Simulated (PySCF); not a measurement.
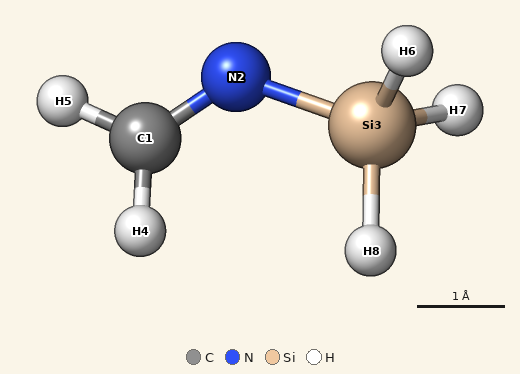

**Figure 1.** The structure (ball-and-stick view, seen at a tilt; atoms are numbered from 1 in the order of the input).

# Two runs on CH₅NSi

System: CH₅NSi, SMILES C=N[SiH3].
Method of run A: GIAO PBE0/6-31G* NMR shielding, non-relativistic, gas phase (PySCF 2.14.0).

The geometry comes from this level: PBE0-D3(BJ)/def2-SVP. Text and figures count atoms from 1; the logs count them from 0 in places.

Input file, run A:
```
{"job": {"kind": "nmr", "xc": "PBE0", "basis": "6-31G*", "pop": true}, "charge": 0, "multiplicity": 1}
C      1.531166    -0.063050     0.005319
N      0.472305    -0.406723     0.598448
Si    -1.153020    -0.009318     0.065794
H      1.565626     0.533945    -0.933169
H      2.519777    -0.352662     0.409615
H     -1.813718     0.773409     1.149028
H     -1.895416    -1.285127    -0.142021
H     -1.164719     0.789399    -1.207412
```

The first line tells a small driver script what to run in PySCF; the rest is the geometry in Å.

Command:
```bash
OMP_NUM_THREADS=1 python <driver script> task.json out
```

Hardware: 1 CPU thread, shared host.

Output (run A):
```
coarse grid: 6872 points
cycle   1  E = -385.0720363205  dE =  5.023e-02  |g| = 3.505e-01  |ddm| = 2.462e+00
cycle   2  E = -385.0046308276  dE =  6.741e-02  |g| = 6.435e-01  |ddm| = 8.991e-01
cycle   3  E = -385.1017179679  dE = -9.709e-02  |g| = 4.730e-02  |ddm| = 5.843e-01
cycle   4  E = -385.1021915074  dE = -4.735e-04  |g| = 2.262e-02  |ddm| = 6.127e-02
cycle   5  E = -385.1023291671  dE = -1.377e-04  |g| = 2.073e-03  |ddm| = 2.273e-02
cycle   6  E = -385.1023302884  dE = -1.121e-06  |g| = 4.581e-04  |ddm| = 2.576e-03
final grid: 60992 points
cycle   7  E = -385.0692198913  dE = -6.791e-06  |g| = 4.500e-03  |ddm| = 9.383e-03
cycle   8  E = -385.0692171622  dE =  2.729e-06  |g| = 5.705e-03  |ddm| = 1.005e-02
cycle   9  E = -385.0692250405  dE = -7.878e-06  |g| = 1.072e-03  |ddm| = 5.752e-03
cycle  10  E = -385.0692253091  dE = -2.686e-07  |g| = 1.240e-04  |ddm| = 8.378e-04
cycle  11  E = -385.0692253128  dE = -3.618e-09  |g| = 2.082e-05  |ddm| = 1.217e-04
cycle  12  E = -385.0692253129  dE = -1.126e-10  |g| = 4.974e-06  |ddm| = 2.999e-05
converged SCF energy = -385.0692253129

GIAO shielding tensors (ppm)
atom      isotropic    diamagn.    paramagn.     s11        s22        s33       span
  0 C       31.609     255.660    -224.051    -56.771     18.144    133.453    190.224
  1 N      -98.322     321.414    -419.736   -466.476   -125.627    297.135    763.611
  2 Si     431.637     881.658    -450.021    373.257    431.767    489.888    116.631
  3 H       23.499      30.249      -6.750     21.818     23.050     25.629      3.812
  4 H       23.557      28.140      -4.583     23.001     23.600     24.070      1.069
  5 H       26.779      29.127      -2.348     24.592     25.450     30.295      5.703
  6 H       26.769      29.117      -2.348     24.576     25.453     30.278      5.702
  7 H       27.086      29.808      -2.722     24.979     25.485     30.795      5.817
```

The input of run B differs as follows (lines with − go, lines with + come):
```diff
-"basis": "6-31G*"
+"basis": "pcSseg-0"
```

How does run B compare with run A?

The total energy of run B is 351.2 kcal/mol higher, which measures the change of settings and not a stability. The HOMO goes from −7.03 to −6.90 eV. The LUMO goes from −0.59 to −0.72 eV. The dipole moment goes from 1.47 to 1.71 D. Of all shieldings, the largest change is that of N2, by −72.5 ppm. The number of SCF iterations is the same. The basis functions go from 56 to 41.

Output (run B):
```
coarse grid: 6872 points
cycle   1  E = -384.4504824057  dE =  4.881e-02  |g| = 3.359e-01  |ddm| = 2.665e+00
cycle   2  E = -384.3836519404  dE =  6.683e-02  |g| = 6.456e-01  |ddm| = 1.038e+00
cycle   3  E = -384.4797272454  dE = -9.608e-02  |g| = 3.857e-02  |ddm| = 6.585e-01
cycle   4  E = -384.4800927566  dE = -3.655e-04  |g| = 1.584e-02  |ddm| = 6.464e-02
cycle   5  E = -384.4801571262  dE = -6.437e-05  |g| = 3.218e-03  |ddm| = 1.948e-02
cycle   6  E = -384.4801600533  dE = -2.927e-06  |g| = 5.001e-04  |ddm| = 5.340e-03
final grid: 60992 points
cycle   7  E = -384.5094848169  dE = -4.912e-06  |g| = 2.681e-03  |ddm| = 9.696e-03
cycle   8  E = -384.5094843629  dE =  4.541e-07  |g| = 3.051e-03  |ddm| = 6.940e-03
cycle   9  E = -384.5094865700  dE = -2.207e-06  |g| = 6.472e-04  |ddm| = 3.925e-03
cycle  10  E = -384.5094866639  dE = -9.386e-08  |g| = 7.012e-05  |ddm| = 5.576e-04
cycle  11  E = -384.5094866652  dE = -1.316e-09  |g| = 1.410e-05  |ddm| = 9.991e-05
cycle  12  E = -384.5094866653  dE = -6.077e-11  |g| = 2.484e-06  |ddm| = 2.761e-05
converged SCF energy = -384.5094866653

GIAO shielding tensors (ppm)
atom      isotropic    diamagn.    paramagn.     s11        s22        s33       span
  0 C        9.951     253.596    -243.645    -90.816     -4.434    125.102    215.917
  1 N     -170.781     335.167    -505.947   -666.534   -161.752    315.945    982.479
  2 Si     417.706     879.688    -461.982    329.990    406.067    517.061    187.071
  3 H       23.715      29.218      -5.503     21.541     24.642     24.962      3.421
  4 H       23.562      27.842      -4.280     23.247     23.390     24.050      0.803
  5 H       27.300      28.967      -1.667     24.004     26.549     31.348      7.344
  6 H       27.290      28.965      -1.675     24.000     26.548     31.321      7.321
  7 H       27.778      29.157      -1.380     25.504     25.570     32.259      6.754
```

The two runs side by side:

| quantity | run A | run B |
| --- | --- | --- |
| outcome | converged | converged |
| total energy (hartree) | −385.069225 | −384.509487 |
| HOMO (eV) | −7.03 | −6.90 |
| LUMO (eV) | −0.59 | −0.72 |
| dipole moment (D) | 1.47 | 1.71 |
| shielding of C1 (ppm) | 31.6 | 10.0 |
| shielding of N2 (ppm) | −98.3 | −170.8 |
| shielding of Si3 (ppm) | 431.6 | 417.7 |
| shielding of H4 (ppm) | 23.5 | 23.7 |
| shielding of H6 (ppm) | 26.8 | 27.3 |
| shielding of H7 (ppm) | 26.8 | 27.3 |
| shielding of H8 (ppm) | 27.1 | 27.8 |
| SCF iterations | 12 | 12 |
| basis functions | 56 | 41 |
| wall time (shared host) | 2.8 s | 1.9 s |

Hardware used for the timed runs behind this: one thread of Arm Neoverse V2. The machines were shared with other jobs.
